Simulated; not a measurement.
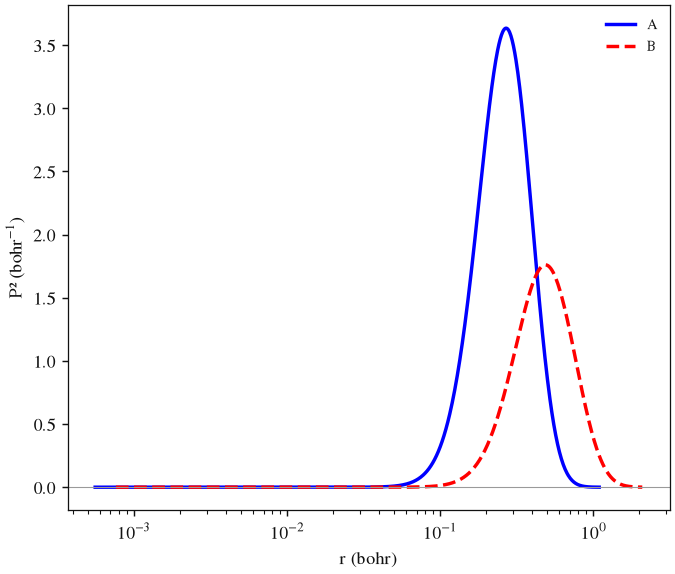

Two nuclei with the same 50 electrons, [Kr] 4d10 4f4 (high spin), were computed: Dy¹⁶⁺; Th⁴⁰⁺. All numbers are computed, not measured: scalar-relativistic Kohn-Sham, LDA (Slater exchange, Perdew-Wang correlation), spin-polarised, spherical densities, point nucleus (the in-house radial solver).

The plot shows P² of the 4f up orbital in both runs (large components where relativistic).

### Which curve belongs to which run?

A is Th⁴⁰⁺ (⟨r⟩ = 0.316 bohr, eigenvalue −1787 eV); B is Dy¹⁶⁺ (⟨r⟩ = 0.606 bohr, eigenvalue −341.3 eV). The larger nuclear charge pulls the orbital in.

Of two timed runs behind this, the shorter took 0.17 s of wall time and the longer 0.24 s, on one thread (processor not recorded).
